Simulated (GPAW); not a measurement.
A computed O K-edge spectrum of one site in a crystal of O and Zr, with its zero at a photon energy of about 526.7 eV (raw 535.6 eV, less 8.8 eV of added terms; LDA puts this hole about 4 eV below PBE, itself good to a few eV). Method: GPAW, LDA, excited-electron core hole (neutral cell) in a small cell, dipole transitions, broadening that rises with energy.

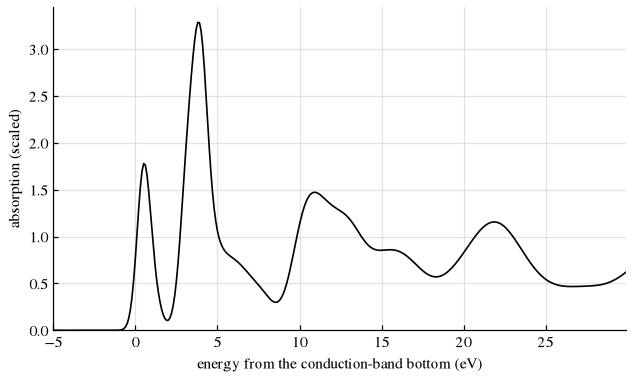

Energy from the bottom of the conduction band, which holds the excited electron; intensity scaled to a mean of 1 over the first 20 eV.

Question: What surroundings does the absorber have?

A K edge sees empty p states; the first features are O p mixed into the empty d states of the Zr neighbours, and the broad ones above probably into the cations' higher empty bands. It is atom 2 of ZrO2 (fluorite (ZrO2)1-x(TiO2)x, x = 0, Fm-3m), with 4 Zr at 2.20 Å (tetrahedral). Its main maxima below 24 eV lie at 0.5 eV (1.78), 3.8 eV (3.28), 10.9 eV (1.47) and 21.9 eV (1.16). A near-edge spectrum doesn't fix the structure by itself; it is matched against candidates. The holes are only 5.1 Å apart, so the shape is probably not converged with cell size; no larger cell was run here. The mesh is coarse (0.25 Å⁻¹ between points), so small maxima may be mesh ripples. Lifetime broadening is put in by hand, and intensities beyond about 20 eV depend on it and on the partial waves.

Measured cost of the runs behind these results (GPAW, LDA, ZrO2, 24 atoms, cutoff 500 eV), all on 4 MPI ranks of Arm Neoverse V1, shared host:

| run | k-mesh | spectrum's k-mesh | empty bands | core hole | wall time |
| --- | --- | --- | --- | --- | --- |
| SCF | 3×5×5 | – | – | – | 5.4 min |
| core-level spectrum | 2×4×4 | 3×5×5 | 176 | XCH | 8.5 min |

[Hosts, paths, dates, database ids (printed as entryN), source tags and the programs' standing remarks are cut or masked in the printed files.]

[Lists of maxima count a maximum above −3 eV only where it reaches 4 % of the highest in the window and stands out from its surroundings by 2 % of it (1.5 % where it reaches 55 %); shoulders and weaker maxima are passed over, and of the rest the first, up to two pre-edge ones and the few strongest are named.]
